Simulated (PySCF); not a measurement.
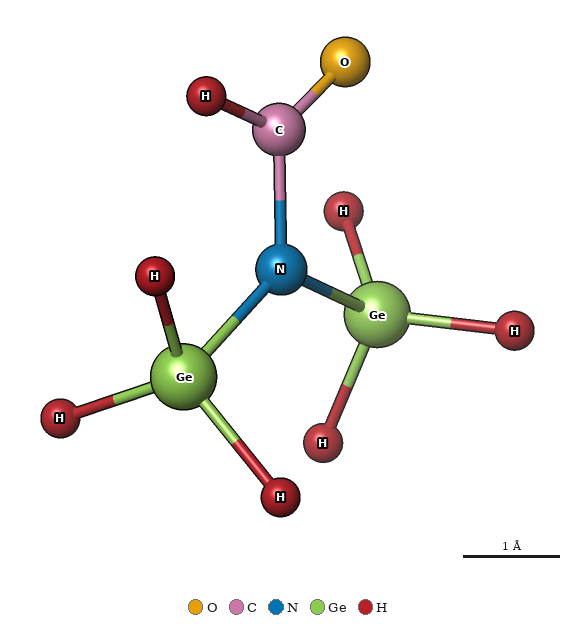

Figure 1. The structure as given in the input (ball-and-stick view, seen at a tilt). Sticks mark near contacts. Bond lengths as drawn: C–H 1.18 Å, C–N 1.46 Å, C–O 1.18 Å, Ge–H 1.46 to 1.64 Å and Ge–N 1.74 to 1.91 Å.

## CH7Ge2NO: NMR shielding calculation

- system: CH7Ge2NO, SMILES O=C[N]([GeH3])[GeH3]
- method: GIAO KT2/pcSseg-1 NMR shielding, non-relativistic, IEF-PCM benzene (PySCF 2.14.0)

The geometry comes from this level: GFN2-xTB, MD frame at 7600.5 fs, 600 K. Figures and captions count atoms from 1; the log counts them from 0 in places.

**Log**
```
coarse grid: 47616 points
cycle   1  E = -4345.3990050074  dE = -7.445e-01  |g| = 1.184e+00  |ddm| = 3.303e+00
cycle   2  E = -4344.1828298919  dE =  1.216e+00  |g| = 2.510e+00  |ddm| = 3.043e+00
cycle   3  E = -4345.4963851790  dE = -1.314e+00  |g| = 6.474e-01  |ddm| = 2.863e+00
cycle   4  E = -4345.5628050629  dE = -6.642e-02  |g| = 3.241e-01  |ddm| = 6.422e-01
cycle   5  E = -4345.5807161546  dE = -1.791e-02  |g| = 1.483e-01  |ddm| = 3.416e-01
cycle   6  E = -4345.5850497774  dE = -4.334e-03  |g| = 2.336e-02  |ddm| = 1.308e-01
cycle   7  E = -4345.5851465290  dE = -9.675e-05  |g| = 4.414e-03  |ddm| = 2.577e-02
cycle   8  E = -4345.5851500141  dE = -3.485e-06  |g| = 1.014e-03  |ddm| = 4.811e-03
final grid: 97088 points
cycle   9  E = -4345.5851888826  dE =  2.915e-07  |g| = 1.532e-03  |ddm| = 3.087e-03
cycle  10  E = -4345.5851875205  dE =  1.362e-06  |g| = 2.780e-03  |ddm| = 3.965e-03
cycle  11  E = -4345.5851893747  dE = -1.854e-06  |g| = 8.015e-04  |ddm| = 2.728e-03
cycle  12  E = -4345.5851895077  dE = -1.330e-07  |g| = 7.519e-05  |ddm| = 6.026e-04
cycle  13  E = -4345.5851895085  dE = -8.131e-10  |g| = 1.028e-05  |ddm| = 4.844e-05
```

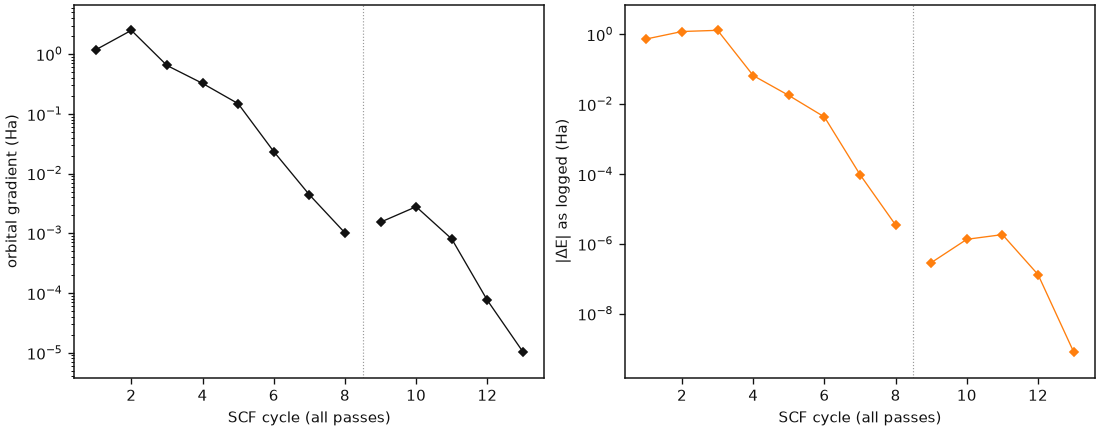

Figure 2. Convergence of the self-consistent field: orbital gradient and size of the energy change against the SCF cycle. The dotted line marks the change from a coarse to the final integration grid. The first 8 cycles use a coarse grid, the final grid takes over at cycle 9, and the field converges after 13 cycles in all.

```
converged SCF energy = -4345.5851895085

GIAO shielding tensors (ppm)
atom      isotropic    diamagn.    paramagn.     s11        s22        s33       span
  0 O      -95.736     403.371    -499.108   -315.858   -214.173    242.822    558.681
  1 C       20.236     252.365    -232.129    -52.462     48.085     65.085    117.547
  2 N      135.076     333.175    -198.099     14.149    171.027    220.051    205.902
  3 Ge    1495.511    2761.981   -1266.470   1329.660   1536.787   1620.086    290.426
  4 Ge    1492.062    2758.711   -1266.649   1395.067   1441.159   1639.960    244.893
  5 H       22.053      29.035      -6.982     18.264     21.502     26.394      8.130
  6 H       26.558      31.138      -4.580     19.455     23.135     37.083     17.628
  7 H       24.983      27.874      -2.891     18.719     22.247     33.982     15.262
  8 H       26.215      26.028       0.187     19.615     21.476     37.555     17.939
  9 H       26.804      30.453      -3.649     20.090     21.807     38.515     18.426
 10 H       25.601      25.014       0.587     19.476     22.068     35.259     15.782
 11 H       27.258      27.090       0.168     20.293     24.173     37.307     17.014
```

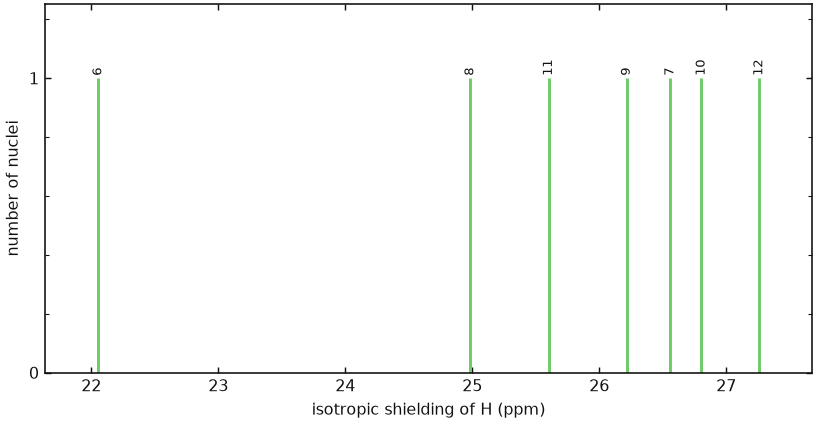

Figure 3. Isotropic shieldings of the hydrogen nuclei in this fixed geometry, labelled by atom number; shielding grows to the right, so chemical shift grows to the left. The least shielded is H6 (22.1 ppm), the most shielded H12 (27.3 ppm).

The run was set up as follows.

**The input**
```
{"job": {"kind": "nmr", "xc": "KT2", "basis": "pcSseg-1", "pop": false, "solvent": "benzene"}, "charge": 0, "multiplicity": 1}
O      1.123401    -0.480493    -4.527272
C      0.081700    -1.041063    -4.505052
N     -0.056025    -2.457311    -4.167406
Ge    -1.529251    -3.387598    -4.170397
Ge     1.682371    -3.239677    -4.168191
H     -0.974806    -0.552333    -4.698819
H     -2.293531    -2.143012    -4.108820
H     -1.340384    -4.387566    -2.879310
H     -1.833527    -4.146560    -5.480436
H      2.220269    -3.127087    -2.767992
H      2.459456    -2.557427    -5.339678
H      1.415077    -4.685870    -4.483874
```

The first line tells a small driver script what to run in PySCF; the rest is the geometry in Å.

Launch command:
```bash
OMP_NUM_THREADS=1 python <driver script> task.json out
```

**Summary**

| quantity | value |
| --- | --- |
| outcome | converged |
| total energy | −4345.585190 hartree |
| HOMO | −6.39 eV |
| LUMO | −1.16 eV |
| dipole moment | 2.63 D |
| isotropic shielding, O | −95.7 ppm |
| isotropic shielding, C | 20.2 ppm |
| isotropic shielding, N | 135.1 ppm |
| isotropic shielding, Ge | 1492.1 to 1495.5 ppm |
| isotropic shielding, H | 22.1 to 27.3 ppm |
| hardware | 1 CPU thread, shared host |
| wall time | 24 s |
| peak memory | 0.84 GiB |

**Notes**

Spin–orbit coupling is left out, which matters for the heavy atoms.

Hardware used: one thread of Arm Neoverse N1. The machine was shared with other jobs.
